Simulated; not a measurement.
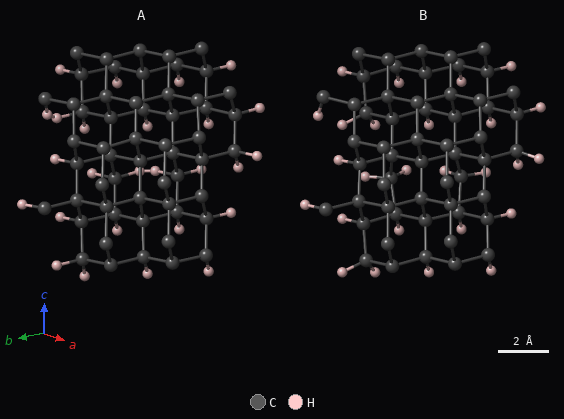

Two geometries of a wire of composition C$_{76}$H$_{46}$, drawn at one scale. One is the start of a relaxation, the other its converged end. Style: ball-and-stick. Shown: the atoms within 5.8 Å of the atom that moves most (axes of the cell of the calculation, with the vacuum cut short (origin shifted)), from a free direction.

These are results of DFT, PBEsol, PAW, plane waves, not measurements. (plane-wave cutoff 420 eV; k-point mesh 1 × 1 × 3; no spin polarisation; atoms relaxed in a fixed cell; force threshold 0.03 eV/Å; at most 80 steps)

Q: Which one is relaxed?

A: Structure B is the relaxed one. Over 5 geometry steps the energy falls by 25.317 eV per cell of the calculation. The largest force component goes from 12 to 0.021 eV/Å. The largest move relative to the centre of the atoms is that of an H atom, 0.70 Å. By element the largest moves are H 0.70 Å, C 0.27 Å. The lattice vectors keep their values. Some distances before and after: H–H 0.667 → 1.634 Å, H–H 0.631 → 1.554 Å, C–H 1.221 → 1.107 Å, C–H 1.201 → 1.093 Å. Near contacts open, among them: H–H (0.63 → 1.55 Å), H–H (0.67 → 1.63 Å). Bond angles that change, for instance: C–C–C 107.5° → 115.5°, C–C–H 107.9° → 114.5°, C–C–H 107.1° → 113.7°.

The PBEsol relaxation behind this (122 atoms in its input) took 7.5 s of wall time on one NVIDIA GB200 GPU, with 8 threads of Arm Neoverse V2. The command was `dft run in.yaml --threads 8 --pin off --max-ram 118750MiB --runs-dir r --events-out ev --progress --plain --backend cuda --devices 0, --max-vram 170GiB`. The host was shared with other jobs. The program was a development build.
